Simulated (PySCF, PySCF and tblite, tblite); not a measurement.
**C₄H₇FSe: a path driven as ring inversion, and NMR exchange**

How fast is ring inversion in C₄H₇FSe (`F[C@H]1CC[Se]C1`), and when do the exchanging lines merge?

Programs: PySCF 2.14.0 with density-fitted response routines of our own, and tblite 0.8.0. All values are computed, except where a source is named. Atoms count from 0 throughout.

## (1) The starting structure

13 atoms, charge 0, multiplicity 1; geometry from: force field or distance geometry start.

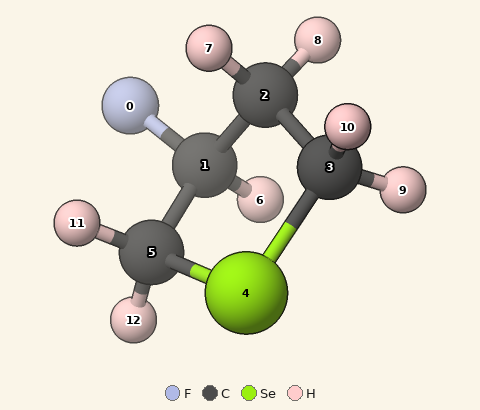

The starting geometry (fluorine light blue, carbon dark grey, selenium green, hydrogen pink), atoms numbered.

## (2) GFN2-xTB relaxation, start minimum

What the job is given:

```
{"job": {"xc": "GFN2-xTB", "basis": "xTB", "kind": "relax"}, "charge": 0, "multiplicity": 1}
F     -1.667400     1.149800     0.986500
C     -0.798000     0.642500     0.044200
C      0.609900     0.517000     0.655300
C      1.451800    -0.297200    -0.308300
Se     0.321400    -1.683500    -1.074400
C     -1.240800    -0.749800    -0.388600
H     -0.761100     1.318500    -0.831700
H      0.547400     0.009800     1.640400
H      1.052800     1.523600     0.803400
H      1.836500     0.339600    -1.112000
H      2.303600    -0.768200     0.237500
H     -1.631400    -1.322800     0.485000
H     -2.029100    -0.679000    -1.155000
```

The run is started by

```console
OMP_NUM_THREADS=1 python ens_run.py task.json out
```

This one command runs the whole study; its stages follow in the order run.

Log:

```text
step      E/eV     max force
  0    -545.26300    1.151
  1    -545.31374    0.452
  2    -545.32778    0.223
  3    -545.33160    0.158
  4    -545.33448    0.140
  5    -545.33638    0.124
  6    -545.33791    0.130
  7    -545.33883    0.099
  8    -545.33958    0.077
  9    -545.34016    0.068
 10    -545.34063    0.060
 11    -545.34107    0.053
 12    -545.34163    0.068
 13    -545.34234    0.085
 14    -545.34310    0.069
 15    -545.34375    0.096
 16    -545.34427    0.085
 17    -545.34473    0.053
 18    -545.34513    0.048
 19    -545.34548    0.064
 20    -545.34585    0.085
 21    -545.34627    0.077
 22    -545.34668    0.048
 23    -545.34702    0.047
 24    -545.34726    0.038
 25    -545.34747    0.044
 26    -545.34765    0.039
 27    -545.34777    0.023
 28    -545.34786    0.022
 29    -545.34794    0.023
 30    -545.34802    0.029
 31    -545.34807    0.021
 32    -545.34809    0.009
 33    -545.34810    0.007
 34    -545.34810    0.006
 35    -545.34811    0.006
 36    -545.34811    0.004
 37    -545.34811    0.004
 38    -545.34811    0.003
 39    -545.34812    0.003
```

Relaxing gained 0.085 eV and moved the atoms by 0.07 Å on average (rms).

## (3) Relaxed scan, ring torsion 0 driven

What the job is given:

```
{"job": {"xc": "GFN2-xTB", "basis": "xTB", "coordinate": [["t", [5, 1, 2, 3], 1.0]], "kind": "drive"}, "charge": 0, "multiplicity": 1}
F     -1.660822     1.223470     0.895008
C     -0.768818     0.638752     0.023158
C      0.603526     0.495379     0.674134
C      1.476658    -0.264818    -0.302562
Se     0.318567    -1.680611    -1.076110
C     -1.259041    -0.749341    -0.358543
H     -0.718389     1.298107    -0.852679
H      0.485367    -0.062474     1.605577
H      1.028432     1.472739     0.906915
H      1.814031     0.369828    -1.123295
H      2.337838    -0.732558     0.171061
H     -1.613300    -1.279244     0.527775
H     -2.048437    -0.728744    -1.108167
```

Log:

```text
point  coordinate     E/eV
  0     41.800     -545.30405
  1     28.300     -545.21427
  2     14.300     -545.13360
  3     -0.000     -545.10450
  4    -14.300     -545.14166
  5    -28.200     -545.22325
  6    -41.400     -545.32604
  7    -54.400     -545.33057
```

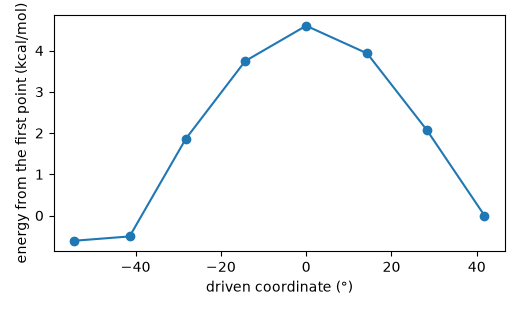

Energy along the scan.

## (4) Nudged elastic band, leg 1

Changed since step 3:

```diff
@@ -1,2 +1,2 @@
-{"job": {"xc": "GFN2-xTB", "basis": "xTB", "coordinate": [["t", [5, 1, 2, 3], 1.0]], "kind": "drive"}, "charge": 0, "multiplicity": 1}
+{"job": {"xc": "GFN2-xTB", "basis": "xTB", "kind": "neb"}, "charge": 0, "multiplicity": 1}
 F     -1.660822     1.223470     0.895008
```

Log:

```text
image   E - E0 / eV
  0       0.0000
  1       0.1018
  2       0.2351
  3       0.2102
  4       0.0868
  5       0.0200
  6       0.0104
```

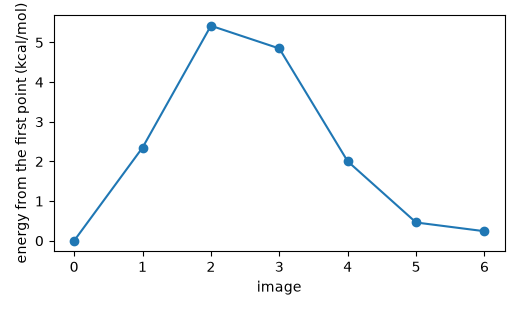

Energy along the band.

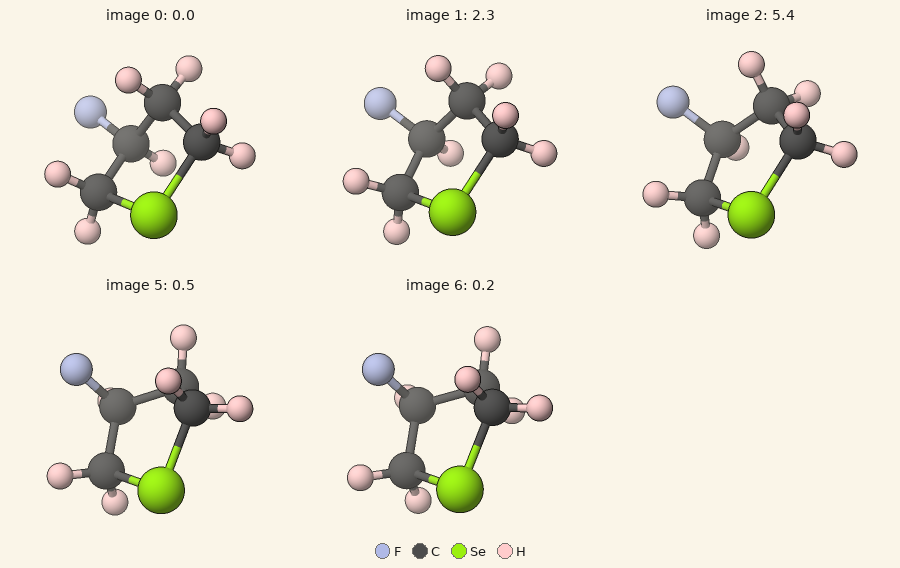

Images along the band, with energies in kcal/mol.

## (5) Saddle search, leg 1

What the job is given:

```
{"job": {"xc": "GFN2-xTB", "basis": "xTB", "kind": "saddle"}, "charge": 0, "multiplicity": 1}
F     -1.505615     0.587641     1.433823
C     -0.849200     0.563494     0.215875
C      0.661129     0.677503     0.483613
C      1.500893    -0.396432    -0.202998
Se     0.322262    -1.754908    -1.017607
C     -1.264856    -0.706048    -0.524516
H     -1.219067     1.447850    -0.316032
H      0.790545     0.613246     1.565207
H      1.008325     1.661864     0.168621
H      2.115963     0.015158    -1.003382
H      2.149894    -0.911563     0.504630
H     -1.888315    -1.321828     0.124990
H     -1.821958    -0.475976    -1.432222
```

Log:

```text
step      E/eV     max force
  0    -545.11302   0.0297
  1    -545.11674   0.0811
  2    -545.11664   0.0318
  3    -545.11860   0.0379
  4    -545.12606   0.0639
  5    -545.13498   0.0574
  6    -545.14908   0.0622
  7    -545.16491   0.0790
  8    -545.18081   0.1037
  9    -545.18613   0.1114
 10    -545.19152   0.0907
 11    -545.20194   0.0957
 12    -545.21149   0.1548
 13    -545.21944   0.1714
 14    -545.22482   0.1710
 15    -545.22682   0.2125
 16    -545.22855   0.0518
 17    -545.22602   0.0525
 18    -545.22355   0.0413
 19    -545.22120   0.0428
 20    -545.21906   0.0367
 21    -545.21542   0.0695
 22    -545.21768   0.0207
 23    -545.21582   0.0365
 24    -545.21449   0.0422
 25    -545.21383   0.0431
 26    -545.21398   0.0097
 27    -545.21396   0.0024
lowest wavenumbers (cm-1): -80.7 98.2 310.8 375.0 428.3 523.4
```

Point group C1; 1 imaginary mode, 81i cm⁻¹, carried by C3, C2, F0, H10. Steps downhill from it reached both ends.

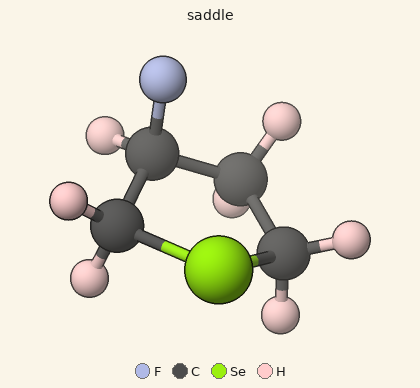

The saddle point.

## (6) Shieldings, start: PBE0/pcSseg-1 in dichloromethane

What the job is given:

```
{"job": {"kind": "nmr", "xc": "PBE0", "basis": "pcSseg-1", "solvent": "dichloromethane", "pop": false}, "charge": 0, "multiplicity": 1}
F     -1.660822     1.223470     0.895008
C     -0.768818     0.638752     0.023158
C      0.603526     0.495379     0.674134
C      1.476658    -0.264818    -0.302562
Se     0.318567    -1.680611    -1.076110
C     -1.259041    -0.749341    -0.358543
H     -0.718389     1.298107    -0.852679
H      0.485367    -0.062474     1.605577
H      1.028432     1.472739     0.906915
H      1.814031     0.369828    -1.123295
H      2.337838    -0.732558     0.171061
H     -1.613300    -1.279244     0.527775
H     -2.048437    -0.728744    -1.108167
```

Log:

```text
coarse grid: 50656 points
cycle   1  E = -2657.1430137852  dE = -3.646e-01  |g| = 7.918e-01  |ddm| = 3.329e+00
cycle   2  E = -2657.1266244427  dE =  1.639e-02  |g| = 7.097e-01  |ddm| = 7.179e-01
cycle   3  E = -2657.1849107124  dE = -5.829e-02  |g| = 1.744e-01  |ddm| = 5.319e-01
cycle   4  E = -2657.1893325353  dE = -4.422e-03  |g| = 3.358e-02  |ddm| = 1.215e-01
cycle   5  E = -2657.1894616046  dE = -1.291e-04  |g| = 8.458e-03  |ddm| = 2.587e-02
cycle   6  E = -2657.1894788565  dE = -1.725e-05  |g| = 1.775e-03  |ddm| = 9.548e-03
cycle   7  E = -2657.1894796028  dE = -7.463e-07  |g| = 5.952e-04  |ddm| = 1.804e-03
final grid: 107120 points
cycle   8  E = -2657.1894383899  dE = -7.669e-09  |g| = 7.068e-04  |ddm| = 1.710e-03
cycle   9  E = -2657.1894383273  dE =  6.265e-08  |g| = 8.685e-04  |ddm| = 1.108e-03
cycle  10  E = -2657.1894385088  dE = -1.815e-07  |g| = 7.630e-05  |ddm| = 6.233e-04
cycle  11  E = -2657.1894385100  dE = -1.147e-09  |g| = 5.923e-06  |ddm| = 6.884e-05
cycle  12  E = -2657.1894385100  dE = -2.547e-11  |g| = 3.326e-06  |ddm| = 1.166e-05
converged SCF energy = -2657.1894385100

GIAO shielding tensors (ppm)
atom      isotropic    diamagn.    paramagn.     s11        s22        s33       span
  0 F      388.449     471.969     -83.520    358.854    394.445    412.047     53.193
  1 C       87.389     242.530    -155.141     39.261     76.074    146.833    107.572
  2 C      147.639     248.187    -100.547    121.589    156.647    164.683     43.094
  3 C      160.235     246.602     -86.367    128.975    169.094    182.637     53.662
  4 Se    1672.531    2997.965   -1325.434   1210.015   1446.242   2361.336   1151.321
  5 C      152.544     247.713     -95.169    118.689    159.374    179.570     60.881
  6 H       26.374      29.322      -2.947     22.888     26.565     29.670      6.782
  7 H       29.608      29.983      -0.375     26.233     27.421     35.170      8.937
  8 H       29.210      29.131       0.079     24.461     26.662     36.508     12.047
  9 H       28.638      28.989      -0.351     22.288     26.414     37.214     14.926
 10 H       28.853      28.375       0.478     22.963     26.212     37.385     14.421
 11 H       28.578      29.108      -0.530     22.973     26.720     36.040     13.067
 12 H       28.596      28.483       0.112     23.020     26.336     36.430     13.410
```

Run time: 17 s. Hardware: 1 thread of Arm Neoverse V2, shared host; peak memory 0.84 GiB.

In short: HOMO -6.25 eV, LUMO 0.14 eV; dipole 1.59 D.

(Part 1 of 2 ends here.)
